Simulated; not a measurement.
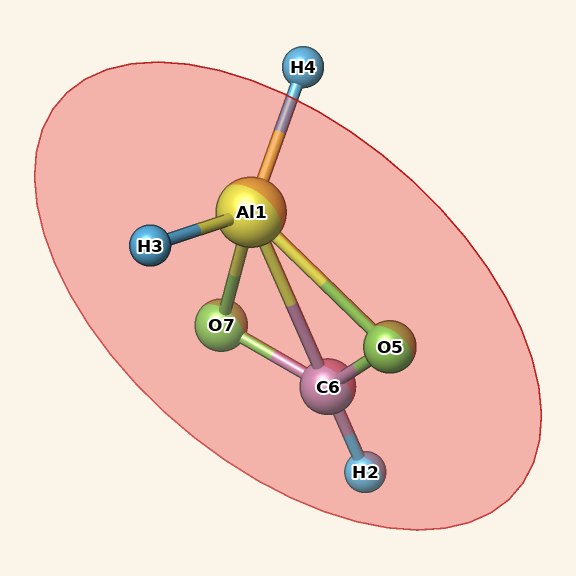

A disc through the centre of mass is drawn in. Distant atoms are faded towards the background colour. The geometry was computed by an optimisation with PBE0-D4/def2-TZVP.

> Is the plane of the disc a mirror plane of the structure?

Yes. The reflection leaves Al1, H2, O5, C6, O7 in place and moves H3 ↔ H4. The point group is C2v.

Timing: the PBE0-D4/def2-TZVP run behind this (7 atoms in its input) took 89 s of wall time on 2 threads of Arm Neoverse V1. The host was shared, and the program was a development build.
